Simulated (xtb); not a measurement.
Run report: BrF, single-point calculation

BrF (bromine fluoride), computed with GFN2-xTB (xtb 6.7.1).

The geometry comes from this level: PBE0-D4/def2-TZVP.

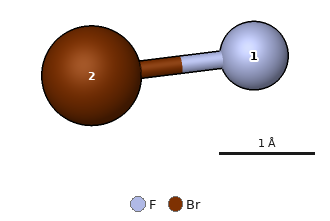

Fig. 1: The structure as given in the input (ball-and-stick view, seen at a tilt; atoms are numbered from 1 in the order of the input). Bond lengths as drawn: Br–F 1.75 Å.

**Input file (start.xyz)**
```
2
BrF
F      0.00000000     0.00000000     0.02321000
Br     0.00000000     0.00000000     1.77673000
```

**File xtb.inp**
```
$scc
   guess=goedecker
$end
```

Run on 1 thread of Intel Xeon (Sapphire Rapids), 32 GiB of memory available, shared host.

Command:
```bash
xtb start.xyz --scc -c 0 --input xtb.inp > run.log 2> xtb.err
```

**What the program printed**
```
* xtb version 6.7.1
   ID    Z sym.   atoms
    1    9 F      1
    2   35 Br     2

           -------------------------------------------------
          |                Calculation Setup                |
           -------------------------------------------------

          program call               : xtb start.xyz --scc -c 0 --input xtb.inp
          coordinate file            : start.xyz
          omp threads                :                     1

           -------------------------------------------------
          |                 G F N 2 - x T B                 |
           -------------------------------------------------

      * Hamiltonian:
        H0-scaling (s, p, d)           1.850000    2.230000    2.230000
        zeta-weighting                 0.500000
      * Dispersion:
        s8                             2.700000
        a1                             0.520000
        a2                             5.000000
        s9                             5.000000
      * Repulsion:
        kExp                           1.500000    1.000000
        rExp                           1.000000
      * Coulomb:
        alpha                          2.000000
        third order                    shell-resolved
        anisotropic                    true
        a3                             3.000000
        a5                             4.000000
        cn-shift                       1.200000
        cn-exp                         4.000000
        max-rad                        5.000000

          ...................................................
          :                      SETUP                      :
          :.................................................:
          :  # basis functions                  14          :
          :  # atomic orbitals                  13          :
          :  # shells                            5          :
          :  # electrons                        14          :
          :  max. iterations                   250          :
          :  Hamiltonian                  GFN2-xTB          :
          :  restarted?                      false          :
          :  GBSA solvation                  false          :
          :  PC potential                    false          :
          :  electronic temp.          300.0000000     K    :
          :  accuracy                    1.0000000          :
          :  -> integral cutoff          0.2500000E+02      :
          :  -> integral neglect         0.1000000E-07      :
          :  -> SCF convergence          0.1000000E-05 Eh   :
          :  -> wf. convergence          0.1000000E-03 e    :
          :  Broyden damping             0.4000000          :
          :  net charge                          0          :
          :  unpaired electrons                  0          :
          ...................................................

 iter      E             dE          RMSdq      gap      omega  full diag
   1     -8.7642789 -0.876428E+01  0.158E+01    3.43       0.0  T
   2     -8.7664552 -0.217635E-02  0.722E+00    3.23       1.0  T
   3     -8.7672277 -0.772455E-03  0.164E+00    2.99       1.0  T
   4     -8.7673662 -0.138526E-03  0.936E-01    2.95       1.0  T
   5     -8.7674363 -0.701278E-04  0.232E-01    2.96       1.0  T
   6     -8.7674510 -0.147014E-04  0.979E-02    2.95       1.0  T
   7     -8.7674552 -0.412234E-05  0.244E-02    2.95       2.9  T
   8     -8.7674553 -0.157409E-06  0.148E-03    2.95      47.7  T
   9     -8.7674553 -0.143806E-08  0.172E-04    2.95     411.7  T
  10     -8.7674553 -0.162714E-11  0.338E-05    2.95    2092.0  T

   *** convergence criteria satisfied after 10 iterations ***

         #    Occupation            Energy/Eh            Energy/eV
      -------------------------------------------------------------
         1        2.0000           -0.8992149             -24.4689
         2        2.0000           -0.8178807             -22.2557
         3        2.0000           -0.5832603             -15.8713
         4        2.0000           -0.5573913             -15.1674
         5        2.0000           -0.5573913             -15.1674
         6        2.0000           -0.4632647             -12.6061
         7        2.0000           -0.4632647             -12.6061 (HOMO)
         8                         -0.3549446              -9.6585 (LUMO)
         9                         -0.0081196              -0.2209
        10                         -0.0081196              -0.2209
        11                          0.0126365               0.3439
        12                          0.0126365               0.3439
        13                          0.4420813              12.0296
      -------------------------------------------------------------
                  HL-Gap            0.1083201 Eh            2.9475 eV
             Fermi-level           -0.4091046 Eh          -11.1323 eV

 SCC (total)                   0 d,  0 h,  0 min,  0.001 sec
 SCC setup                      ...        0 min,  0.000 sec (  5.689%)
 Dispersion                     ...        0 min,  0.000 sec (  1.148%)
 classical contributions        ...        0 min,  0.000 sec (  0.842%)
 integral evaluation            ...        0 min,  0.000 sec ( 15.763%)
 iterations                     ...        0 min,  0.001 sec ( 56.072%)
 molecular gradient             ...        0 min,  0.000 sec ( 14.611%)
 printout                       ...        0 min,  0.000 sec (  5.403%)

         :::::::::::::::::::::::::::::::::::::::::::::::::::::
         ::                     SUMMARY                     ::
         :::::::::::::::::::::::::::::::::::::::::::::::::::::
         :: total energy              -8.765864656658 Eh    ::
         :: gradient norm              0.019530794890 Eh/a0 ::
         :: HOMO-LUMO gap              2.947539610672 eV    ::
         ::.................................................::
         :: SCC energy                -8.767455316502 Eh    ::
         :: -> isotropic ES            0.004169987998 Eh    ::
         :: -> anisotropic ES         -0.000335678137 Eh    ::
         :: -> anisotropic XC          0.000201966349 Eh    ::
         :: -> dispersion             -0.000383308803 Eh    ::
         :: repulsion energy           0.001590659845 Eh    ::
         :: add. restraining           0.000000000000 Eh    ::
         :: total charge               0.000000000000 e     ::
         :::::::::::::::::::::::::::::::::::::::::::::::::::::

           -------------------------------------------------
          |                Property Printout                |
           -------------------------------------------------

    * Orbital Energies and Occupations

         #    Occupation            Energy/Eh            Energy/eV
      -------------------------------------------------------------
         1        2.0000           -0.8992149             -24.4689
         2        2.0000           -0.8178807             -22.2557
         3        2.0000           -0.5832603             -15.8713
         4        2.0000           -0.5573913             -15.1674
         5        2.0000           -0.5573913             -15.1674
         6        2.0000           -0.4632647             -12.6061
         7        2.0000           -0.4632647             -12.6061 (HOMO)
         8                         -0.3549446              -9.6585 (LUMO)
         9                         -0.0081196              -0.2209
        10                         -0.0081196              -0.2209
        11                          0.0126365               0.3439
        12                          0.0126365               0.3439
        13                          0.4420813              12.0296
      -------------------------------------------------------------
                  HL-Gap            0.1083201 Eh            2.9475 eV
             Fermi-level           -0.4091046 Eh          -11.1323 eV

     #   Z          covCN         q      C6AA      α(0)
     1   9 F        0.836    -0.118    10.415     3.813
     2  35 Br       0.836     0.118   181.558    21.725

 Mol. C6AA /au·bohr⁶  :        275.035740
 Mol. C8AA /au·bohr⁸  :      14390.086327
 Mol. α(0) /au        :         25.537218

Wiberg/Mayer (AO) data.
largest (>0.10) Wiberg bond orders for each atom

 ---------------------------------------------------------------------------
     #   Z sym  total        # sym  WBO       # sym  WBO       # sym  WBO
 ---------------------------------------------------------------------------
     1   9 F    1.206 --     2 Br   1.206
     2  35 Br   1.206 --     1 F    1.206
 ---------------------------------------------------------------------------

Topologies differ in total number of bonds
Writing topology from bond orders to xtbtopo.mol

molecular dipole:
                 x           y           z       tot (Debye)
 q only:        0.000       0.000       0.390
   full:        0.000      -0.000       0.063       0.160
molecular quadrupole (traceless):
                xx          xy          yy          xz          yz          zz
 q only:       -0.663       0.000      -0.663       0.000       0.000       1.325
  q+dip:        1.033       0.000       1.033       0.000      -0.000      -2.067
   full:        0.273      -0.000       0.273       0.000      -0.000      -0.546

           -------------------------------------------------
          | TOTAL ENERGY               -8.765864656658 Eh   |
          | GRADIENT NORM               0.019530794890 Eh/α |
          | HOMO-LUMO GAP               2.947539610672 eV   |
           -------------------------------------------------

------------------------------------------------------------------------
------------------------------------------------------------------------
 total:
 *  cpu-time:     0 d,  0 h,  0 min,  0.008 sec
 * ratio c/w:     1.000 speedup
 SCF:
 *  cpu-time:     0 d,  0 h,  0 min,  0.001 sec
 * ratio c/w:     0.999 speedup
```

**Standard error**
```
normal termination of xtb
```

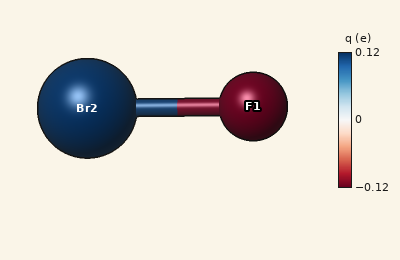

Fig. 2: Mulliken charges, as the colour of each atom (ball-and-stick view, seen on its broad side; atoms are numbered from 1 in the order of the input). By element: F −0.12 and Br +0.12 e.

**Summary**

- outcome: converged
- electrons treated: 14
- total energy: −8.765865 hartree
- dispersion energy: −0.000383 hartree
- basis functions: 14
- HOMO: −12.61 eV
- LUMO: −9.66 eV
- dipole moment: 0.16 D
- peak memory: 0.072 GiB
